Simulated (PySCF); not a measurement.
```xyz
12
charge 0, multiplicity 1
C     0.4248    1.5619    0.4857
C     1.3117    0.8836   -0.1690
O     0.9981   -0.2905   -0.7757
C    -0.0818   -0.9581   -0.2243
C    -1.0073   -0.4073    0.5407
C    -0.9660    1.1223    0.7024
H     0.6327    2.5524    0.8622
H     2.2498    1.1954   -0.5772
H     0.0602   -1.9276   -0.2672
H    -1.7209   -1.0091    1.1289
H    -1.3543    1.3763    1.6938
H    -1.7120    1.5300   -0.0279
```

Geometry: a frame of a GFN2-xTB molecular-dynamics simulation, not a minimum.

Work out the structure from the coordinates.

Formula C5H6O. Its SMILES string is `C1=COC=CC1`. Independent rings (smallest set): 1 of 6 members. Among its groups: ether, alkene. Coordination, clear cases only: 3 C trigonal planar; 1 O bent; 1 C tetrahedral.

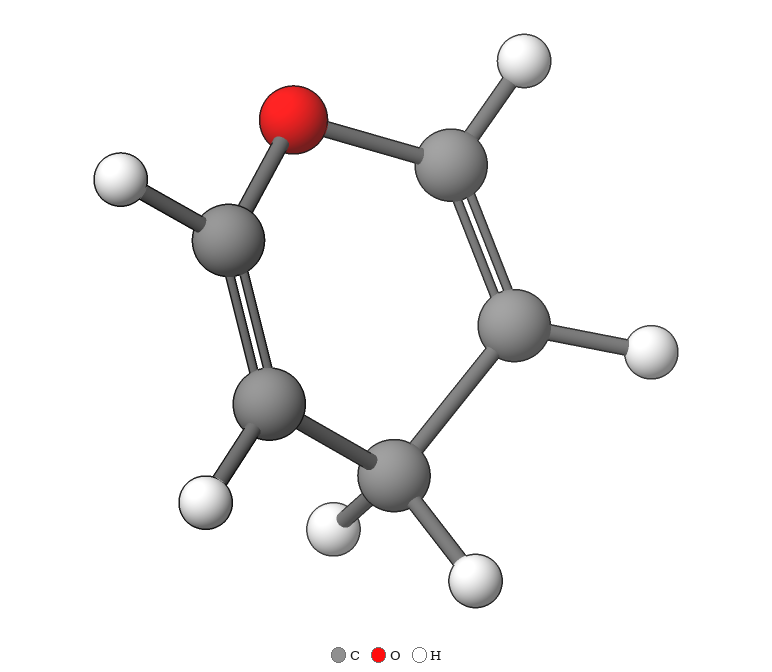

Time and hardware: the TDDFT PBE0/def2-SVPD run behind this (12 atoms in its input) took 37 s of wall time on one thread (processor not recorded).
